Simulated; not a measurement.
# SrHfO3 (model cell, started as cubic perovskite with Hf in the octahedra): following an unstable mode, part 3 of 3

Wanted: the energy along a soft mode of SrHfO3 (model cell, started as cubic perovskite with Hf in the octahedra) and the structure at the end.

DFT LDA, scalar-relativistic, plane waves, PAW; PAW set soft_1.

So far. Step 5 (Energy along the mode, all amplitudes (two of the runs …): The lowest of the steps tried is at 0.45 Å, 41.0 meV/atom below the parent; the bottom of the well need not coincide with a step. Step 7 (The new phase in its own primitive cell): The largest force component left is 0.35 meV/Å and the pressure is -0.002 GPa, within the tolerances set. The cell now holds 13.13 Å³/atom. The relaxed cell has a, b, c = 5.709, 8.019, 5.738 Å (conventional setting).

The structure was built from a prototype and need not be the compound's stable phase.

### 8. Modes of the new phase, k-mesh 6×6×6

A relaxed structure may still be a saddle point, so its zone-centre modes are computed. The response to a homogeneous field gives the Born charges and the dielectric tensor.

Contents of input.yaml:

```yaml
crystal:
  lattice:
    - [-2.8545621022, 4.0093474045, 2.8687781587]
    - [2.8545621022, -4.0093474045, 2.8687781587]
    - [2.8545621022, 4.0093474045, -2.8687781587]
  atoms:
    - { symbol: Sr, position: [0.7607165294, 0.0107165294, 0.75] }
    - { symbol: Sr, position: [0.2392834706, 0.9892834706, 0.25] }
    - { symbol: Hf, position: [0.5, 0.5, 0.0] }
    - { symbol: Hf, position: [0.0, 0.5, 0.5] }
    - { symbol: O, position: [0.6669720712, 0.4169720712, 0.25] }
    - { symbol: O, position: [0.3330279288, 0.5830279288, 0.75] }
    - { symbol: O, position: [0.7957420254, 0.0, 0.2957420254] }
    - { symbol: O, position: [0.2042579746, 0.0, 0.7042579746] }
    - { symbol: O, position: [0.2042579746, 0.5, 0.2042579746] }
    - { symbol: O, position: [0.7957420254, 0.5, 0.7957420254] }
kpoints:
  mp_grid: { grid: [6, 6, 6] }
hamiltonian:
  xc: lda
  pseudopotentials: { kind: paw, paw: { folder: soft_1 }, xc_functional: pbe }
scf:
  occupations: { method: fixed }
output:
  eigenvalues: true
phonons:
  method: dfpt
  dielectric: true
  rigid_motions: translations
```

The run is started by

```console
dft run input.yaml --threads 8 --pin off --max-ram 16384MiB --backend cpu --events-out ev --progress --plain --runs-dir out
```

Numbers of over 12 decimals in the logs are rounded to 6 here.

What it wrote:

```text
[...]
Crystal: 10 atoms, lattice volume = 131.332 Å³
Basis set: ecut = 420 eV, 2637 PW (Γ), exchange–correlation on 80×80×80 points (8 copies of the dense FFT grid, shifted against one another)
Bands: 65, of which v1, the nominal top of the filled ones, is band 54 counted from 1 (53 counted from 0)
Symmetry: 8 space group operations
k-points: 112 of 216 (irreducible under 1 space group operation, time reversal used)
[...]
SCF iter   1: F=—  HF=-41197.443638 eV  |F-HF|=—  |Δ(HF+E_count)|=         —  Δρ=9.07e-2  dr2=8.82e0  ethr=3.10e-3  ⟨swp⟩=5.1  Hψ=25124  notcnv=0  defer=813
[...]
SCF iter  13: F=-41194.845273 eV  HF=-41194.845273 eV  |F-HF|=1.46e-11  |Δ(HF+E_count)|=  1.09e-10  Δρ=1.48e-7  dr2=3.47e-11  ethr=1.00e-12  ⟨swp⟩=19.2  Hψ=58840  notcnv=0
SCF 1 converged in 13 iterations: F = -41194.845273 eV  dr2 = 3.47e-11
[...]
NSCF: frozen V_eff on 5 k-points
DFPT response loops at Γ: preconditioner auto → none (the input reference at scf.mixing.eps_inf says where Resta's filter doesn't serve); β = 0.50; Broyden in place of MSR1
SCF converged after 13 iterations
Free energy (F): -41194.845273 eV
[...]
Internal energy: -41194.845273 eV  (E = F + TS)
E sigma→0 (E₀):  -41194.845273 eV
Fermi energy:    10.526458 eV
[...]
--- Band table (eV; the first three rows and the last of 112) ---
  k-point 0: bands = [... 50 lower, 10.2700, 10.3491, 10.4619, 10.5265, 14.4817, 14.7775, 14.8916, 15.7423, ... 7 higher]
  k-point 1: bands = [... 50 lower, 10.1360, 10.2644, 10.3095, 10.3277, 14.8144, 15.0932, 15.1400, 16.1521, ... 7 higher]
  k-point 2: bands = [... 50 lower, 9.9687, 10.0625, 10.1138, 10.2392, 15.5686, 15.7593, 15.7807, 16.9032, ... 7 higher]
  k-point 111: bands = [... 50 lower, 9.8073, 10.2052, 10.2984, 10.4653, 14.9354, 16.2235, 16.5736, 17.2118, ... 7 higher]
--- Phonons (Γ-DFPT): 12 representative perturbations + reference, on 112 of 216 k-points (Σ response iterations 54) ---
  k mesh reduced under 1 symmetry operation, with k and −k counted as one. Each operation leaves every solved perturbation unchanged. A smaller set is not considered because the run solves the response to a homogeneous field
  ASR residual: 1.789e-4 → 0.000e0 eV/Å²; symmetrization residual: 1.481e-5 eV/Å²
  ASR residual per site (eV/Å²): 1.79e-4 1.79e-4 6.53e-5 6.53e-5 1.00e-5 1.00e-5 3.56e-5 3.56e-5 3.56e-5 3.56e-5
  Γ frequencies (cm⁻¹): 0.00 0.00 0.00 74.15 87.16 97.16 137.63 138.63 148.89 155.64 159.58 182.05 183.71 199.98 206.53 211.92 249.85 250.38 256.83 271.49 322.13 381.12 394.26 424.35 533.42 541.80 568.01 610.07 616.54 828.06
  ε∞ (high-frequency dielectric tensor):
        4.456124     0.000000     0.000000
        0.000000     4.473386     0.000000
        0.000000     0.000000     4.544096
  ε⁰ (static dielectric tensor: ions relaxed, cell fixed):
       49.564432     0.000000     0.000000
        0.000000    29.575718    -0.000000
        0.000000    -0.000000    23.435210
  ε⁰ − ε∞ (ionic part):
       45.108308     0.000000     0.000000
        0.000000    25.102332    -0.000000
        0.000000    -0.000000    18.891113
  softest optical mode at Γ: 74.15 cm⁻¹; the repairs (sum rule, projections) moved no ω² at Γ by more than (2.86 cm⁻¹)²
  Born effective charges Z* (e; rows j = field, columns β = displacement):
    site 0:
         2.50044    0.00000    0.00000
         0.00000    2.40169    0.00000
        -0.00000   -0.00000    2.63483
    site 1:
         2.50044    0.00000    0.00000
         0.00000    2.40169    0.00000
        -0.00000   -0.00000    2.63483
    site 2:
         5.59947    0.00000    0.00000
         0.00000    5.77580   -0.28222
        -0.00000    0.53037    5.79563
    site 3:
         5.59947    0.00000    0.00000
         0.00000    5.77580    0.28222
        -0.00000   -0.53037    5.79563
    site 4:
        -1.74751    0.00000    0.00000
         0.00000   -4.42916    0.00000
        -0.00000   -0.00000   -2.05826
    site 5:
        -1.74751   -0.00000    0.00000
         0.00000   -4.42916    0.00000
        -0.00000   -0.00000   -2.05826
    site 6:
        -3.17620    0.00000   -1.30584
         0.00000   -1.87417    0.00000
        -1.25487    0.00000   -3.18610
    site 7:
        -3.17620    0.00000   -1.30584
         0.00000   -1.87417    0.00000
        -1.25487   -0.00000   -3.18610
    site 8:
        -3.17620    0.00000    1.30584
         0.00000   -1.87417    0.00000
         1.25487   -0.00000   -3.18610
    site 9:
        -3.17620    0.00000    1.30584
         0.00000   -1.87417    0.00000
         1.25487    0.00000   -3.18610
  Z* charge neutrality: 1.650e-5 e pre-enforcement
  k-mesh period / interband length: 34.3 Å / 1.61 Å = 21.32 at k = (0.0000, 0.0000, 0.0000), direct gap 3.955 eV — 14 or more, which is no proof of convergence
  optical modes at Γ without the LO–TO term, one row a degenerate level:
      ω (cm⁻¹)  modes    IR ((D/Å)²/amu)
         74.15      1             0.0000
[...]
optical modes at Γ + LO–TO along q̂ = [1.0000, 0.0000, 0.0000]:
      ω (cm⁻¹)  modes    IR ((D/Å)²/amu)
[...]
optical modes at Γ + LO–TO along q̂ = [0.0000, 1.0000, 0.0000]:
      ω (cm⁻¹)  modes    IR ((D/Å)²/amu)
[...]
optical modes at Γ + LO–TO along q̂ = [0.0000, 0.0000, 1.0000]:
      ω (cm⁻¹)  modes    IR ((D/Å)²/amu)
[...]
271.49      1             0.0000
        302.12      1             0.6319
        381.12      1             0.0000
        394.26      1             0.0000
        424.35      1             0.0000
        434.22      1            12.6238
        533.42      1            32.8159
        541.80      1            37.9650
        610.07      1             0.0000
        616.54      1             0.0000
        729.14      1            78.8525
        828.06      1             0.0000
```

It took 5.6 min on 8 threads of Arm Neoverse V2, shared host; peak memory 4 GiB; 43 min of CPU time.

This step gave:

* sum-rule residual before enforcement: 1.79e-4 eV/Å²
* miss of the charge sum rule: 1.65e-5 e
* point group: mmm
* highest optical mode at the zone centre (no LO-TO term): 828.1 cm⁻¹
* lowest optical zone-centre mode: 74.15 cm⁻¹
* mean high-frequency dielectric constant: 4.491
* largest Born charge (third of the trace): 5.724 e
* mean static dielectric constant: 34.19
* top of the zone-centre spectrum with the field: 828.1 cm⁻¹

Without the LO-TO term. Patterns of degenerate modes are one choice out of their space. The modes at Γ (shares of kinetic energy by element, %):

```csv
mode,frequency (cm⁻¹),symmetry,Sr %,Hf %,O %
1,0.0,acoustic,28,57,15
2,0.0,acoustic,28,57,15
3,0.0,acoustic,28,57,15
4,74.2,B2g,44,0,56
5,87.2,B3u,50,7,43
6,97.2,B1g,0,0,100
7,137.6,B3g,99,0,1
8,138.6,B2u,71,22,7
9,148.9,B2g,55,0,45
10,155.6,Ag,96,0,4
11,159.6,B1u,65,34,1
12,182.1,B2u,0,55,45
13,183.7,B3u,22,23,55
14,200.0,B1u,5,70,24
15,206.5,Au,0,63,37
16,211.9,B3u,0,13,87
17,249.8,B1u,0,31,69
18,250.4,Au,0,37,63
19,256.8,B2u,1,65,35
20,271.5,Ag,4,0,96
21,322.1,B1u,1,7,92
22,381.1,B2g,1,0,99
23,394.3,B3g,1,0,99
24,424.4,Ag,0,0,100
25,533.4,B2u,0,1,99
26,541.8,B3u,0,2,98
27,568.0,B1u,0,1,99
28,610.1,B3g,0,0,100
29,616.5,B1g,0,0,100
30,828.1,B3g,0,0,100
```

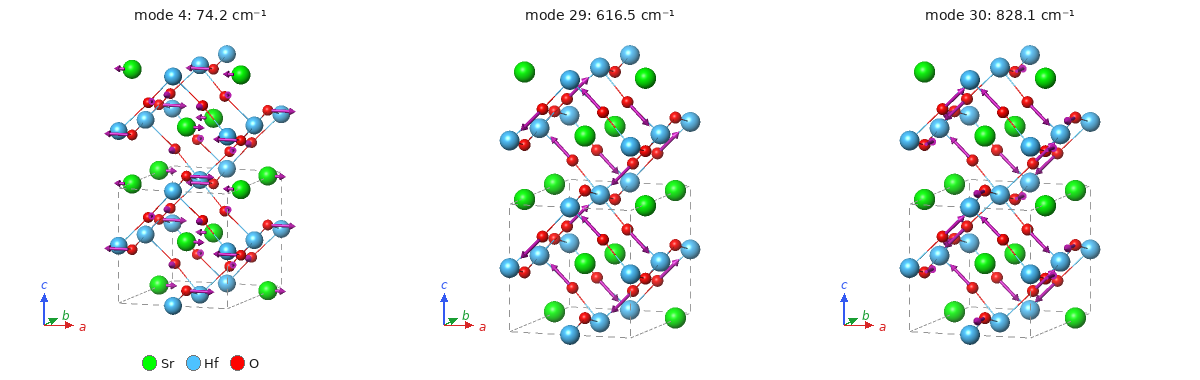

Displacement patterns of modes 4, 29 and 30 at Γ; arrows are exaggerated. 1×1×2 conventional cells are drawn. Some periodic images of atoms are drawn too.

Optical modes at the zone centre, without and with the macroscopic field of the longitudinal modes; each column is sorted by frequency, so a row need not hold one and the same mode. Modes with and without the field, by row:

```
rank among optical modes  no field (cm⁻¹)  q along (1, 0, 0) (cm⁻¹)  q along (0, 1, 0) (cm⁻¹)  q along (0, 0, 1) (cm⁻¹)
                       1             74.2                      74.2                      74.2                      74.2
                       2             87.2                      97.2                      87.2                      87.2
                       3             97.2                     124.1                      97.2                      97.2
                       4            137.6                     137.6                     137.6                     137.6
                       5            138.6                     138.6                     143.2                     138.6
                       6            148.9                     148.9                     148.9                     148.9
                       7            155.6                     155.6                     155.6                     155.6
                       8            159.6                     159.6                     159.6                     159.6
                       9            182.1                     182.1                     183.7                     182.1
                      10            183.7                     187.7                       200                     183.7
                      11              200                       200                     206.5                     206.5
                      12            206.5                     206.5                     211.9                     211.9
                      13            211.9                     249.8                     223.7                     216.9
                      14            249.8                     250.4                     249.8                     250.4
                      15            250.4                     256.8                     250.4                     256.8
                      16            256.8                     271.5                     271.5                     271.5
                      17            271.5                     322.1                     322.1                     302.1
                      18            322.1                     366.2                     381.1                     381.1
                      19            381.1                     381.1                     392.5                     394.3
                      20            394.3                     394.3                     394.3                     424.4
                      21            424.4                     424.4                     424.4                     434.2
                      22            533.4                     533.4                     541.8                     533.4
                      23            541.8                       568                       568                     541.8
                      24              568                     610.1                     610.1                     610.1
                      25            610.1                     616.5                     616.5                     616.5
                      26            616.5                     718.8                     706.8                     729.1
                      27            828.1                     828.1                     828.1                     828.1
```

Born charge (rows field, columns displacement) (e), principal values of the symmetric part by kind of site:

| atom | atoms with these values | low | middle | high | mean |
| --- | --- | --- | --- | --- | --- |
| Sr1 | 2 | 2.40 | 2.50 | 2.63 | 2.51 |
| Hf3 | 2 | 5.60 | 5.66 | 5.91 | 5.72 |
| O5 | 2 | -4.43 | -2.06 | -1.75 | -2.74 |
| O7 | 4 | -4.46 | -1.90 | -1.87 | -2.75 |

In full for O7:

```
-3.18  0.00 -1.31
 0.00 -1.87  0.00
-1.25  0.00 -3.19
```

High-frequency dielectric tensor:

```
4.46 0.00 0.00
0.00 4.47 0.00
0.00 0.00 4.54
```

Static dielectric tensor (ions relaxed, fixed cell):

```
49.56  0.00  0.00
 0.00 29.58  0.00
 0.00  0.00 23.44
```

Transverse modes. Lines of the infrared spectrum (strongest = 100):

| position (cm⁻¹) | lines merged | relative intensity |
| --- | --- | --- |
| 74 | 1 | 0.0 |
| 87 | 1 | 36 |
| 97 | 1 | 0.0 |
| 138 | 1 | 0.0 |
| 139 | 1 | 11 |
| 149 | 1 | 0.0 |
| 156 | 1 | 0.0 |
| 160 | 1 | 0.1 |
| 182 | 1 | 76 |
| 184 | 1 | 12 |
| 200 | 1 | 48 |
| 206 | 1 | 0.0 |
| 212 | 1 | 84 |
| 250 | 2 | 80 |
| 257 | 1 | 60 |
| 272 | 1 | 0.0 |
| 322 | 1 | 33 |
| 381 | 1 | 0.0 |
| 394 | 1 | 0.0 |
| 424 | 1 | 0.0 |
| 533 | 1 | 86 |
| 542 | 1 | 100 |
| 568 | 1 | 82 |
| 610 | 1 | 0.0 |
| 616 | 1 | 0.0 |
| 828 | 1 | 0.0 |

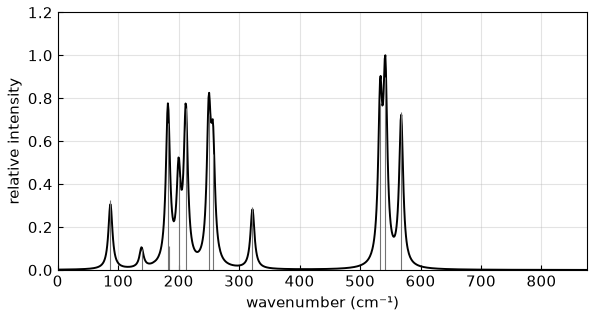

The infrared spectrum, broadened with Lorentzians of width 8 cm⁻¹; bars mark the lines.

Before it was imposed, the acoustic sum rule was missed by 1.8e-4 eV/Å² and the charge sum rule by 1.7e-5 e. Small misses are needed for a sound result but don't prove that mesh and cutoff are converged. The lowest optical mode is real, 74.2 cm⁻¹.

### 9. Results

- unstable mode of the parent: q = (-0.5, -0.5, -0.5), 187i cm⁻¹
- depth at the lowest point sampled: 41.0 meV/atom
- largest atomic shift at that point: 0.45 Å
- space group reached (within 0.01 Å): Imma
- energy gained over the parent (first relaxation, on the mesh of the frozen mode): 49.9 meV/atom
- volume per atom, phase reached: 13.1 Å³
- gap on the k-mesh, phase reached: 3.96 eV
- lowest optical zone-centre mode, phase reached: 74.2 cm⁻¹
- highest optical mode at the zone centre (no LO-TO term), phase reached: 828 cm⁻¹

Along this mode the structure falls into Imma, 49.9 meV/atom below the parent. At the parent's cell the well is 41.05 meV/atom deep on the steps tried, with its lowest point at a shift of 0.45 Å. Relaxing atoms and cell changes the gain by +8.84 meV/atom against the lowest step (energies at zero smearing). The new phase has no imaginary mode at the zone centre of its cell; other wavevectors were not checked. Of the 4 patterns followed to their end from this parent, this one reaches the lowest energy. Each path keeps the symmetry of its pattern, so a lower phase may lie along a pattern not tried. Spin-orbit coupling is left out, which can matter for the heavy elements here. The PAW files were made for PBE and serve the other functionals too. The starting cell was built on a prototype and not taken from a measurement, so the phase need not exist.

[Logs are printed without paths, hosts, clocks, repeated set-up lines and the standing remarks that a program may print on its own settings, such as how far it seeks lower states.]

[Hosts, paths, dates, database ids (printed as entryN), source tags and the programs' standing remarks are cut or masked in the printed files.]
